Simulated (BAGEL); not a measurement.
**doublet C2F2O+: levels of theory compared**

We compute a comparison of 4 runs (UHF/STO-3G, ROHF/6-31G*, UHF/6-31G*, ROHF/def2-SVPD) of doublet C2F2O+. 

The results are computed with BAGEL 1.2.2.

### 1 Starting point

C2F2O+: 5 atoms, total charge +1, spin state doublet. As SMILES of the parent species, `O=C=C(F)F`. The shape is that of a GFN2-xTB optimisation. That shape belongs to the parent species and isn't relaxed for this state.

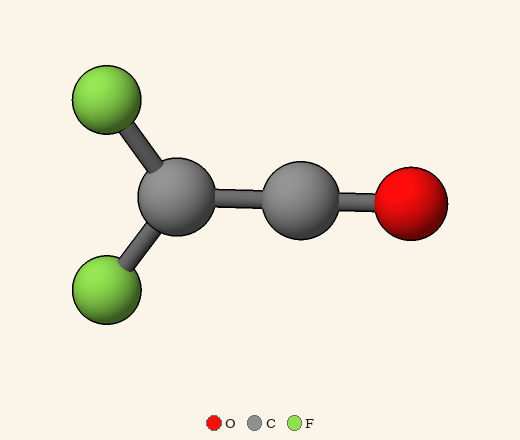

Viewed from a chosen angle; oxygen red, carbon grey, fluorine green.

### 2 A single-point energy at UHF/STO-3G (density fitting with qzvpp-jkfit) (run 1)

Input file input.json:

```json
{ "bagel": [

{
  "title": "molecule",
  "basis": "sto-3g",
  "df_basis": "qzvpp-jkfit",
  "angstrom": true,
  "geometry": [
    { "atom": "O", "xyz": [       0.745620,      -0.901860,       1.634620 ] },
    { "atom": "C", "xyz": [       0.314460,      -0.380840,       0.689950 ] },
    { "atom": "C", "xyz": [      -0.170060,       0.205740,      -0.373410 ] },
    { "atom": "F", "xyz": [      -1.018650,      -0.384370,      -1.223640 ] },
    { "atom": "F", "xyz": [       0.128630,       1.461330,      -0.727510 ] }
  ]
},

{
  "title": "uhf",
  "charge": 1,
  "nopen": 1
},

{
  "title": "print",
  "file": "orbitals.molden",
  "orbitals": true
}

]}
```

On the command line:

```bash
BAGEL_NUM_THREADS=1 BAGEL input.json > input.out
```

Log:

```text
* using 1 threads per process

  ===============================================================
  ===============================================================

  *** Geometry ***

  { "atom" : "O", "xyz" : [      1.409018,     -1.704268,      3.088984 ] },
  { "atom" : "C", "xyz" : [      0.594243,     -0.719683,      1.303817 ] },
  { "atom" : "C", "xyz" : [     -0.321367,      0.388792,     -0.705643 ] },
  { "atom" : "F", "xyz" : [     -1.924970,     -0.726354,     -2.312344 ] },
  { "atom" : "F", "xyz" : [      0.243075,      2.761513,     -1.374795 ] },

  Number of auxiliary basis functions:      381

  Since a DF basis is specified, we compute 2- and 3-index integrals:
    o Being stored without compression. Storage requirement is 0.002 GB

  Number of basis functions:       25
  Number of electrons      :       38

    * METHOD: MOLECULE                             0.08

  *** Open-shell HF ***

  === Nuclear Repulsion ===
   155.5831292425

      * DIIS with orbital gradients will be used.

  === UHF iteration (sto-3g) ===
      0       -344.10021172          0.08087331           0.02
      1       -344.21500530          0.07206677           0.02
      2       -344.27453558          0.05440724           0.02
      3       -344.37684540          0.00282206           0.02
      4       -344.37844701          0.00147814           0.02
      5       -344.37964741          0.00126495           0.02
      6       -344.38073538          0.00116935           0.02
      7       -344.38238989          0.00079938           0.02
      8       -344.38416553          0.00038144           0.02
      9       -344.38423417          0.00017650           0.02
[... 15 lines of this table left out ...]
     25       -344.38494836          0.00000009           0.02
     26       -344.38494836          0.00000003           0.02
     27       -344.38494836          0.00000003           0.02
     28       -344.38494836          0.00000001           0.02
    * SCF iteration converged.

    * S^2 (UHF) is 0.9483

    * Permanent dipole moment:
           (   -0.349806,     0.423595,    -0.766793) a.u.

    * METHOD: UHF                                  0.57

    * METHOD: PRINT                                0.00

  ===============================================================
```

It took 0.78 s on 1 thread of Arm Neoverse V2, shared host.

### 3 The energy at ROHF/6-31G(d) (density fitting with qzvpp-jkfit, spherical functions) (run 2)

input.json, as its differences from that of step 2:

```diff
@@ -4,3 +4,3 @@
   "title": "molecule",
-  "basis": "sto-3g",
+  "basis": "6-31gs.json",
   "df_basis": "qzvpp-jkfit",
@@ -17,3 +17,3 @@
 {
-  "title": "uhf",
+  "title": "rohf",
   "charge": 1,
```

The basis set 6-31G* is read from a file made from the Basis Set Exchange's data (not shown).

On the command line:

```bash
BAGEL_NUM_THREADS=1 BAGEL input.json > input.out
```

Log:

```text
* using 1 threads per process

  ===============================================================
  ===============================================================

  *** Geometry ***

  { "atom" : "O", "xyz" : [      1.409018,     -1.704268,      3.088984 ] },
  { "atom" : "C", "xyz" : [      0.594243,     -0.719683,      1.303817 ] },
  { "atom" : "C", "xyz" : [     -0.321367,      0.388792,     -0.705643 ] },
  { "atom" : "F", "xyz" : [     -1.924970,     -0.726354,     -2.312344 ] },
  { "atom" : "F", "xyz" : [      0.243075,      2.761513,     -1.374795 ] },

  Number of auxiliary basis functions:      381

  Since a DF basis is specified, we compute 2- and 3-index integrals:
    o Being stored without compression. Storage requirement is 0.015 GB

  Number of basis functions:       70
  Number of electrons      :       38

    * METHOD: MOLECULE                             0.11

  *** Open-shell HF ***

  === Nuclear Repulsion ===
   155.5831292425

      * DIIS with orbital gradients will be used.

  === ROHF iteration (6-31gs.json) ===
      0       -348.67144523          0.07000369           0.06
      1       -348.70271943          0.07118941           0.06
      2       -348.75223014          0.06287111           0.06
      3       -349.02748436          0.00371549           0.06
      4       -349.02817719          0.00183257           0.06
      5       -349.02855560          0.00050695           0.06
      6       -349.02864554          0.00027356           0.06
      7       -349.02869006          0.00014957           0.06
      8       -349.02871298          0.00006402           0.06
      9       -349.02873129          0.00004005           0.06
     10       -349.02873352          0.00001870           0.06
     11       -349.02873506          0.00000480           0.06
     12       -349.02873659          0.00000213           0.06
     13       -349.02873648          0.00000110           0.06
     14       -349.02873654          0.00000060           0.06
     15       -349.02873652          0.00000022           0.06
     16       -349.02873649          0.00000012           0.06
     17       -349.02873648          0.00000006           0.06
     18       -349.02873648          0.00000004           0.06
     19       -349.02873648          0.00000001           0.06
     20       -349.02873648          0.00000001           0.05
    * SCF iteration converged.

    * S^2 (ROHF) is 0.7500

    * Permanent dipole moment:
           (   -0.265271,     0.321637,    -0.581677) a.u.

    * METHOD: ROHF                                 1.35

    * METHOD: PRINT                                0.01

  ===============================================================
```

Run time: 1.6 s. Hardware: 1 thread of Arm Neoverse V2, shared host.

Run 3 isn't shown in full; the table further down has it.

### 4 The energy at ROHF/def2-SVPD (density fitting with qzvpp-jkfit) (run 4)

Input file input.json:

```json
{ "bagel" : [

{
  "title" : "molecule",
  "basis" : "def2-svpd.json",
  "df_basis" : "qzvpp-jkfit",
  "angstrom" : true,
  "geometry" : [
    { "atom" : "O", "xyz" : [       0.745620,      -0.901860,       1.634620 ] },
    { "atom" : "C", "xyz" : [       0.314460,      -0.380840,       0.689950 ] },
    { "atom" : "C", "xyz" : [      -0.170060,       0.205740,      -0.373410 ] },
    { "atom" : "F", "xyz" : [      -1.018650,      -0.384370,      -1.223640 ] },
    { "atom" : "F", "xyz" : [       0.128630,       1.461330,      -0.727510 ] }
  ]
},

{
  "title" : "rohf",
  "charge" : 1,
  "nopen" : 1
},

{
  "title" : "print",
  "file" : "orbitals.molden",
  "orbitals" : true
}

]}
```

The basis set def2-SVPD is read from a file made from the Basis Set Exchange's data (not shown).

On the command line:

```bash
BAGEL_NUM_THREADS=1 BAGEL input.json > input.out
```

Log:

```text
* using 1 threads per process

  ===============================================================
  ===============================================================

  *** Geometry ***

  { "atom" : "O", "xyz" : [      1.409018,     -1.704268,      3.088984 ] },
  { "atom" : "C", "xyz" : [      0.594243,     -0.719683,      1.303817 ] },
  { "atom" : "C", "xyz" : [     -0.321367,      0.388792,     -0.705643 ] },
  { "atom" : "F", "xyz" : [     -1.924970,     -0.726354,     -2.312344 ] },
  { "atom" : "F", "xyz" : [      0.243075,      2.761513,     -1.374795 ] },

  Number of auxiliary basis functions:      381

  Since a DF basis is specified, we compute 2- and 3-index integrals:
    o Being stored without compression. Storage requirement is 0.036 GB

  Number of basis functions:      109
  Number of electrons      :       38

    * METHOD: MOLECULE                             0.14

  *** Open-shell HF ***

  === Nuclear Repulsion ===
   155.5831292425

      * DIIS with orbital gradients will be used.

  === ROHF iteration (def2-svpd.json) ===
      0       -348.30837550          0.05741999           0.11
      1       -348.37136104          0.05738458           0.12
      2       -348.44954006          0.04920693           0.11
      3       -348.76309554          0.00348797           0.12
      4       -348.76428198          0.00177100           0.11
      5       -348.76483189          0.00038128           0.12
      6       -348.76491714          0.00020619           0.11
      7       -348.76495318          0.00010287           0.11
      8       -348.76497226          0.00004543           0.12
      9       -348.76498458          0.00002617           0.11
     10       -348.76498741          0.00001376           0.11
     11       -348.76498841          0.00000297           0.11
     12       -348.76498972          0.00000132           0.12
     13       -348.76498971          0.00000040           0.11
     14       -348.76498975          0.00000019           0.11
     15       -348.76498975          0.00000010           0.11
     16       -348.76498976          0.00000006           0.11
     17       -348.76498976          0.00000003           0.12
     18       -348.76498976          0.00000002           0.11
     19       -348.76498976          0.00000001           0.12
    * SCF iteration converged.

    * S^2 (ROHF) is 0.7500

    * Permanent dipole moment:
           (   -0.280037,     0.339500,    -0.614079) a.u.

    * METHOD: ROHF                                 2.40

    * METHOD: PRINT                                0.02

  ===============================================================
```

Wall time 2.7 s (1 thread of Arm Neoverse V2, shared host); peak memory 0.12 GiB.

### 5 Overview of the runs

```
run                                                                level  energy (Eh)   ⟨S²⟩  wall time
  1                        UHF/STO-3G (density fitting with qzvpp-jkfit)  -344.384948  0.948     0.78 s
  2  ROHF/6-31G* (density fitting with qzvpp-jkfit, spherical functions)  -349.028736  0.750      1.6 s
  3   UHF/6-31G* (density fitting with qzvpp-jkfit, spherical functions)  -349.037966  0.859        2 s
  4                    ROHF/def2-SVPD (density fitting with qzvpp-jkfit)  -348.764990  0.750      2.7 s
```

### 6 What came out

| quantity | value |
| --- | --- |
| run 4: total energy | -348.76499 Eh |
| run 4: ⟨S²⟩ | 0.750 |

In words: In run 1 the basis is minimal, so the values are rough. Spin contamination of the reference: run 1 ⟨S²⟩ = 0.95, run 3 ⟨S²⟩ = 0.86. All runs together took 7.1 s, the longest 2.7 s.
